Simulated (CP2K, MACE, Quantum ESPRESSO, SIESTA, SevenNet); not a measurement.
# Pressure against volume in wurtzite SiC, size series (36 atoms), CP2K double zeta, PBEsol

The cell holds 36 atoms: 18 Si and 18 C. Its edges and angles: a = 9.228 Å, b = 9.228 Å, c = 5.048 Å, α = 90.0°, β = 90.0°, γ = 120.0°. It derives from SiC (wurtzite), repeated 3×3×1. Wurtzite SiC (a = 3.076 Å, c = 5.048 Å), 3 x 3 x 1 conventional cells; every coordinate displaced by a Gaussian of 0.08 Å. Then the atoms were relaxed with MACE MP-0b3 medium in the fixed cell.

Calculated with CP2K 2026.2: PBEsol; DZVP-MOLOPT-SR, GTH-PBE potentials, 450 Ry; k-points 1×1×2. The unchanged cell has V0 = 10.341 Å³ an atom and P0 = 2.394 GPa. It is scaled evenly, with fractional positions held.

```
volume (Å³/atom)  pressure (GPa)
          9.7205           18.15
          10.031           9.711
          10.651          -3.950
          10.961               ?
```

Task: Fit a second-order expansion in ln V to the rows given and extrapolate to the withheld row.

Worked fit:

To second order in u = ln(V/V0), P = P0 − B u + ½ B B′ u², with B the bulk modulus at V0 and B′ its pressure derivative. So v = (P − P0)/u is a line in u, with intercept −B and slope ½ B B′.

```
         u   v (GPa)
-0.0618754  -254.702
-0.0304592  -240.229
 0.0295588  -214.647
```

With n = 3: mean u = -0.0209253, mean v = -236.526, Σ(u − ū)² = 0.0043165, Σ(u − ū)(v − v̄) = 1.8842. Slope b = 1.8842 / 0.0043165 = 436.51; intercept a = v̄ − b ū = -227.39.

So B = 227 GPa and B′ = 2b/B = 3.8. At the withheld volume u = 0.05827, v = a + b u = -202.0 GPa, and P = P0 + u v.

Prediction at 10.961: -9.374 GPa. The run gave -9.451 GPa, so the fit is high by 0.078 GPa (0.82 % of the value).

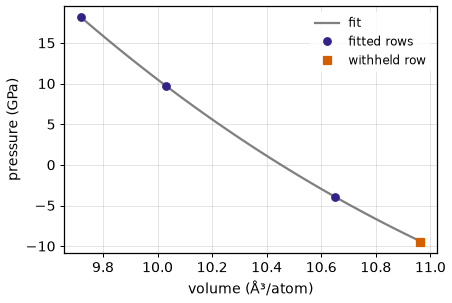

The fit, the rows that it rests on and the withheld row.

B′ = 3.8 rests on three points. Among the rows given, the largest miss of the fit is at 9.7205, by 0.019 GPa (0.067 % of the range of the table).

Limits: Static cells at zero temperature, with the cell shape held.

Measured cost of this study's runs, whether or not they are used above (SiC, 36 atoms), on shared hosts:

| program | run | level | k-mesh | basis | hardware | runs | wall time |
| --- | --- | --- | --- | --- | --- | --- | --- |
| CP2K | single point | PBEsol | 1×1×2 | DZVP-MOLOPT-SR-GTH | 2 threads of Arm Neoverse V2 | 5 | 64 to 71 s each |

[Logs are printed without paths, hosts, clocks, repeated set-up lines and the standing remarks that a program may print on its own settings, such as how far it seeks lower states.]

[Hosts, paths, dates, database ids (printed as entryN), source tags and the programs' standing remarks are cut or masked in the printed files.]

[This study's Quantum ESPRESSO runs used version 7.5.]
